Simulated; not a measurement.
CeSb: single-point calculation

System: CeSb (2 atoms in the cell).
Method: DFT, PBEsol, plane waves, PAW, Ueff = 6 eV on Ce f.

The structure was built on a prototype by a generator; it need not be a known phase.

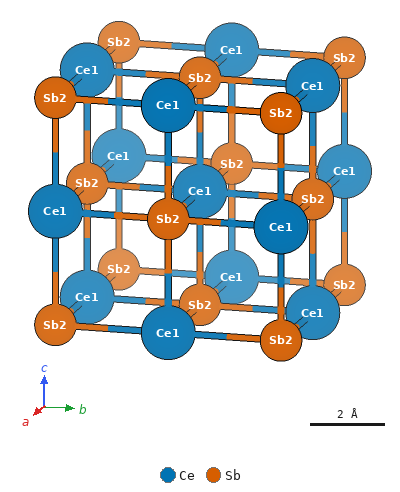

Fig. 1: The structure as given in the input (ball-and-stick view of the cell 4 times as large as that of the calculation, set on its symmetry axes, seen slightly off an axis; atoms are numbered from 1 in the order of the input). An atom can appear more than once, as a periodic image. Near neighbours in the periodic cell (some may lie outside the picture): Ce has 6 Sb at 3.20 Å; Sb has 6 Ce at 3.20 Å.

### Input file
```yaml
crystal:
  lattice:
    - [0.0, 3.1994986194, 3.1994986194]
    - [3.1994986194, 0.0, 3.1994986194]
    - [3.1994986194, 3.1994986194, 0.0]
  atoms:
    - { symbol: Ce, position: [0.5, 0.5, 0.5], spin: 1.0 }
    - { symbol: Sb, position: [0.0, 0.0, 0.0] }
basis:
  ecutwfc: 420
  ecutrho_ratio: 4
kpoints:
  mp_grid: { grid: [8, 8, 8] }
hamiltonian:
  xc: pbesol
  hubbard: { sites: [{ species: Ce, l: f, u_eff: 6.0 }] }
scf:
  occupations: { method: gaussian, width: 0.05 }
  max_iter: 75
output:
  forces: true
  stress: true
magnetization:
  spin_polarized: 2.5
```

Run on 4 threads of Arm Neoverse V1, 24 GiB of memory available, shared host.

Command:
```bash
dft run input.yaml --threads 4 --pin off --max-ram 9216MiB --backend cpu --events-out ev --progress --plain --runs-dir out
```

### Output
```
Error: YAML parse error: error: line 24 column 19: invalid boolean (strict mode expects true/false)
  --> <input>:24:19
   |
22 |   stress: true
23 | magnetization:
24 |   spin_polarized: 2.5
   |                   ^ invalid boolean (strict mode expects true/false)
```

### What the run reported

```tsv
quantity	value
outcome	refused by the program
space group (tolerance 0.01 Å)	Fm-3m (225)
```

### What went wrong

The input was spoiled on purpose: a value of the wrong type (`magnetization.spin_polarized`). The program refused the input: “YAML parse error: error: line 24 column 19: invalid boolean (strict mode expects true/false) --> <input>:24:19 | 22 | stress: true 23 | magnetization: 24 | spin_polarized: 2.5 | ^ invalid boolean (strict mode expects true/false)”

Cost: the run behind this (2 atoms in its input) lasted 0.04 s of wall time on 4 threads of Arm Neoverse V1. The machine was shared with other jobs. The program was a development build.
